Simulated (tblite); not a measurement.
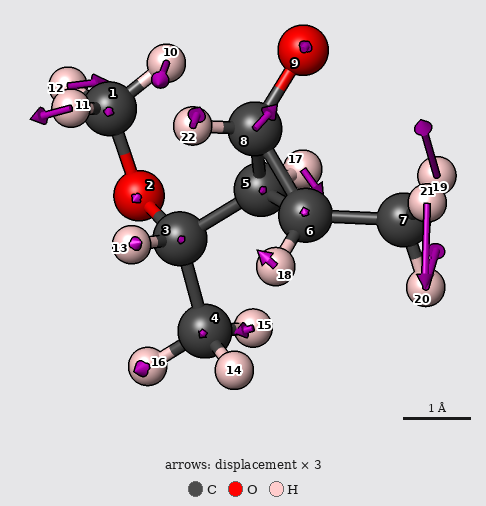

A relaxation of C7H13O2 (charge −1). The starting structure is drawn; purple arrows show the displacements, 3 times their true length. The two geometries are superimposed by the best rigid fit.

The picture is a ball-and-stick view, seen at a tilt.

All numbers below come from tblite, GFN2-xTB geometry optimisation, gas phase. 

Which element moves most?

Answer. Hydrogen: up to 0.50 Å, against 0.20 Å for carbon.

Describe the change and its energy.

Answer. H19 moves most after the best rigid fit: 0.50 Å. Largest moves by element: H 0.50 Å, C 0.20 Å, O 0.09 Å. Among the contacts that change: C8–O9 1.397 → 1.283 Å, C8–H22 1.085 → 1.132 Å, C5–C8 1.519 → 1.553 Å, C6–C8 1.518 → 1.543 Å. Bond angles that change, for instance: C5–C8–H22 118.4° → 109.3°, C5–C8–O9 115.9° → 123.9°, C6–C8–H22 116.1° → 109.0°. Groups turn about C6–C7 by about 30°. The energy falls by 47.1 kJ/mol in 77 geometry steps. Cost: 0.56 s on 1 thread of Arm Neoverse V1 (shared host).
